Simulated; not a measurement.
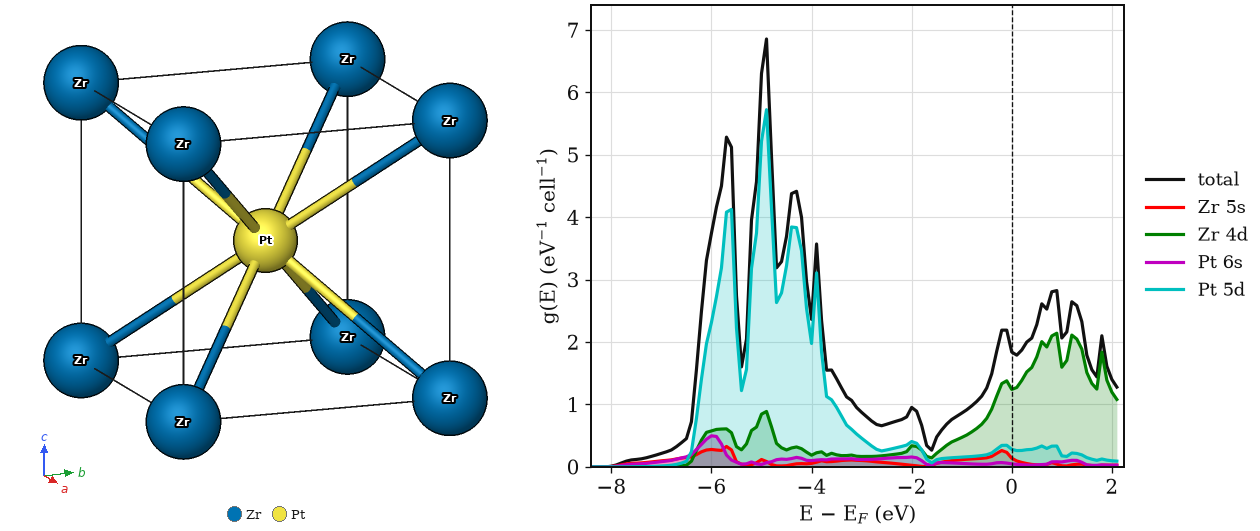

Density of states, beside the structure. Energies are counted from the Fermi level. The partial curves are projected on Löwdin-orthogonalised atomic shells.

The material is ZrPt, space group Pm-3m, 2 atoms in the cell, CsCl type.

Computed with an electronic-structure code: DFT PBEsol+U by linear response, scalar-relativistic, plane waves, PAW, no spin polarisation, 8×8×8 k mesh, 420 eV cutoff.

> Metal or insulator, and how many states lie at the Fermi level?

It is a metal. The density of states at the Fermi level is about 2 per eV and cell (mean within 0.25 eV), or 0.99 per atom.

> Where is the tallest peak in the window, and which states make it?

The tallest peak in the window is at −4.9 eV; by projected weight it is Pt 5d (85 %) and Zr 4d (15 %).

> What carries the states at the Fermi level?

By projected weight, the states within 0.3 eV of the Fermi level are Zr 4d (70 %) and Pt 5d (15 %).

> Where is the centre of the Pt 5d band?

Over the range shown, the centre of the Pt 5d weight lies 4.3 eV below the Fermi level, and about 90 % of the shell is filled.

The cell is at 7 GPa in this functional. Spin-orbit coupling is left out, which matters for Pt.

The run behind this (2 atoms in its input) needed 26 s of wall time on 4 threads of Arm Neoverse N1, with a peak memory of 0.47 GiB. The command was `dft run input.yaml --threads 4 --pin off --max-ram 6144MiB --backend cpu --events-out ev --progress --plain --runs-dir out`. The host was shared with other jobs. The program was a development build.
